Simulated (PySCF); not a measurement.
# NMR shielding calculation, with input and output: C4H13NOSi

The run: NMR shielding calculation of C4H13NOSi, SMILES CCO[SiH2]N(C)C. Method and program: GIAO PBE0/pcSseg-1 NMR shielding, non-relativistic, gas phase (PySCF 2.14.0).

The geometry comes from this level: GFN2-xTB. Figures and captions count atoms from 1; the log counts them from 0 in places.

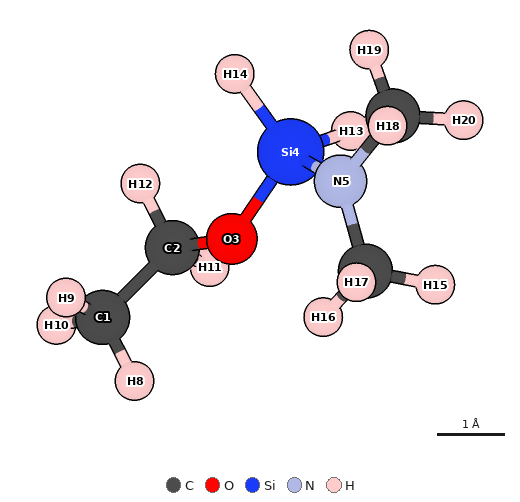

The structure as given in the input (ball-and-stick view, seen at a tilt; atoms are numbered from 1 in the order of the input). Bond lengths as drawn: C–C 1.52 Å, C–H 1.09 to 1.10 Å, C–N 1.44 Å, C–O 1.40 Å, H–Si 1.47 to 1.48 Å, N–Si 1.71 Å and O–Si 1.62 Å.

### Input
```
{"job": {"kind": "nmr", "xc": "PBE0", "basis": "pcSseg-1"}, "charge": 0, "multiplicity": 1}
C      3.253388     0.372339    -0.374075
C      2.235174    -0.758547    -0.366746
O      0.944401    -0.230429    -0.321934
Si    -0.375217    -0.965412     0.257546
N     -1.567135     0.256661     0.154287
C     -1.584583     1.271613    -0.869754
C     -2.870124    -0.003308     0.699612
H      3.089261     1.014432    -1.235395
H      3.145951     0.970542     0.527030
H      4.260811    -0.032616    -0.416561
H      2.337797    -1.369470    -1.272996
H      2.404387    -1.412071     0.496867
H     -0.635208    -2.199985    -0.510226
H     -0.228489    -1.317291     1.674398
H     -2.230323     0.988635    -1.710893
H     -0.574273     1.426828    -1.234692
H     -1.960745     2.210920    -0.452329
H     -3.299432     0.917707     1.104439
H     -2.791319    -0.735111     1.498013
H     -3.559471    -0.394758    -0.059325
```

The first line tells a small driver script what to run in PySCF; the rest is the geometry in Å.

Run on 1 CPU thread, shared host.

Run as:
```bash
OMP_NUM_THREADS=1 python <driver script> task.json out
```

### The program's output
```
coarse grid: 16176 points
cycle   1  E = -579.0912950146  dE =  6.948e-01  |g| = 7.256e-01  |ddm| = 3.765e+00
cycle   2  E = -578.9600612662  dE =  1.312e-01  |g| = 1.104e+00  |ddm| = 1.620e+00
cycle   3  E = -579.1929240591  dE = -2.329e-01  |g| = 9.634e-02  |ddm| = 1.105e+00
cycle   4  E = -579.1944377856  dE = -1.514e-03  |g| = 4.065e-02  |ddm| = 9.163e-02
cycle   5  E = -579.1948063695  dE = -3.686e-04  |g| = 9.155e-03  |ddm| = 3.788e-02
cycle   6  E = -579.1948204299  dE = -1.406e-05  |g| = 4.004e-03  |ddm| = 1.031e-02
cycle   7  E = -579.1948235703  dE = -3.140e-06  |g| = 3.328e-04  |ddm| = 3.076e-03
final grid: 148800 points
cycle   8  E = -579.2445624638  dE = -3.057e-05  |g| = 1.118e-02  |ddm| = 2.351e-02
cycle   9  E = -579.2445425275  dE =  1.994e-05  |g| = 1.520e-02  |ddm| = 1.829e-02
cycle  10  E = -579.2445884597  dE = -4.593e-05  |g| = 1.574e-03  |ddm| = 1.105e-02
cycle  11  E = -579.2445889586  dE = -4.989e-07  |g| = 1.582e-04  |ddm| = 1.307e-03
cycle  12  E = -579.2445889634  dE = -4.813e-09  |g| = 5.105e-05  |ddm| = 1.771e-04
cycle  13  E = -579.2445889639  dE = -5.061e-10  |g| = 1.565e-05  |ddm| = 5.807e-05
```

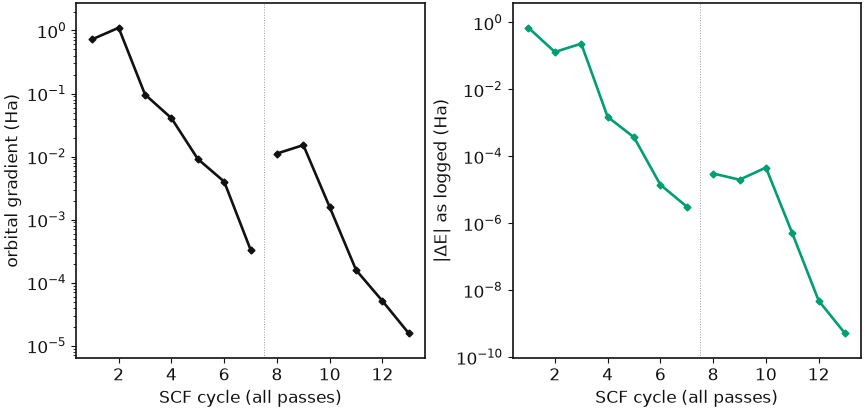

Convergence of the self-consistent field: orbital gradient and size of the energy change against the SCF cycle. The dotted line marks the change from a coarse to the final integration grid. The first 7 cycles use a coarse grid, the final grid takes over at cycle 8, and the field converges after 13 cycles in all.

```
converged SCF energy = -579.2445889639

GIAO shielding tensors (ppm)
atom      isotropic    diamagn.    paramagn.     s11        s22        s33       span
  0 C      166.207     246.626     -80.419    148.428    164.498    185.695     37.267
  1 C      126.265     241.035    -114.770     97.866    112.701    168.228     70.362
  2 O      305.917     404.450     -98.533    272.498    309.832    335.420     62.921
  3 Si     382.454     884.657    -502.204    337.974    365.688    443.698    105.723
  4 N      253.659     329.309     -75.650    216.881    263.303    280.794     63.913
  5 C      148.688     246.686     -97.999    124.476    136.124    185.463     60.986
  6 C      149.974     242.813     -92.839    123.160    140.219    186.543     63.383
  7 H       30.149      29.645       0.505     26.584     28.702     35.162      8.579
  8 H       30.238      30.133       0.104     26.640     28.773     35.300      8.661
  9 H       30.748      26.534       4.214     26.800     27.670     37.773     10.973
 10 H       27.630      29.293      -1.663     22.254     27.539     33.099     10.845
 11 H       27.847      29.988      -2.141     22.403     28.144     32.995     10.592
 12 H       26.668      32.077      -5.409     23.302     24.978     31.725      8.422
 13 H       26.891      32.968      -6.076     23.740     25.133     31.801      8.062
 14 H       29.541      30.517      -0.977     25.382     26.824     36.416     11.034
 15 H       28.295      32.843      -4.548     22.020     29.689     33.178     11.158
 16 H       29.410      30.792      -1.382     25.250     26.813     36.167     10.917
 17 H       29.252      28.487       0.765     24.663     26.755     36.338     11.674
 18 H       29.054      29.515      -0.461     24.437     27.169     35.555     11.118
 19 H       29.420      28.112       1.307     24.633     27.150     36.476     11.843
```

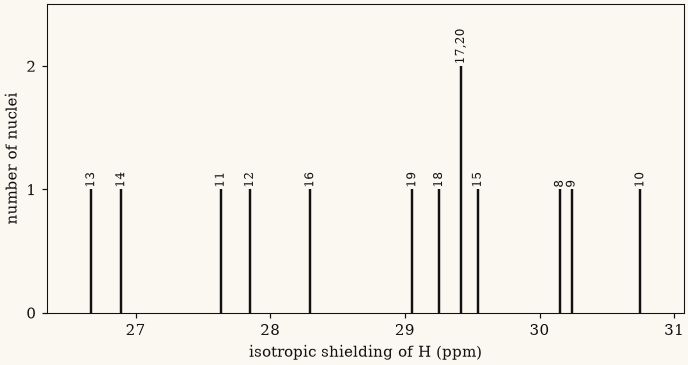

Isotropic shieldings of the hydrogen nuclei in this fixed geometry, labelled by atom number; shielding grows to the right, so chemical shift grows to the left. The least shielded is H13 (26.7 ppm), the most shielded H10 (30.7 ppm).

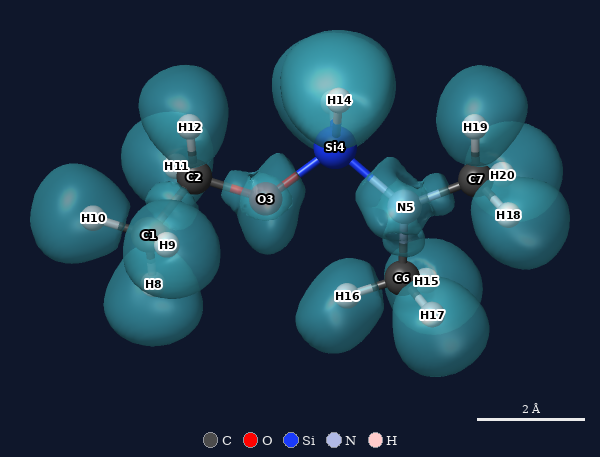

Isosurface of the electron localisation function at 0.75 (cyan), seen face on. Core shells and regions of very low density are left out. Profiles from the grid: C–O (1.40 Å): the ELF peaks at about 0.90 between the atoms (a shared but strongly polarised pair).

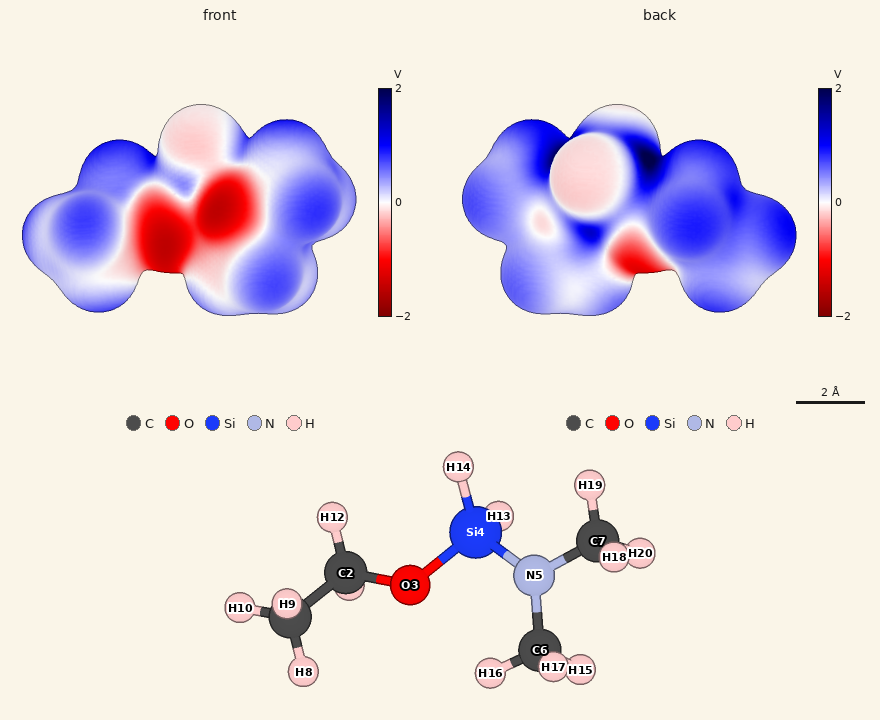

The electrostatic potential painted on the density surface at 0.004 e/bohr³, seen at a tilt and from behind; red is negative and blue positive. The bare structure is drawn below in the same view. Its dipole moment is 0.47 D.

### Summary

```csv
quantity,value
outcome,converged
total energy,−579.244589 hartree
HOMO,−6.16 eV
LUMO,0.92 eV
dipole moment,0.47 D
"isotropic shielding, C",126.3 to 166.2 ppm
"isotropic shielding, O",305.9 ppm
"isotropic shielding, Si",382.5 ppm
"isotropic shielding, N",253.7 ppm
"isotropic shielding, H",26.7 to 30.7 ppm
wall time,31 s
peak memory,0.85 GiB
```

Hardware used: one thread of AMD EPYC 7R13. The machine was shared with other jobs.
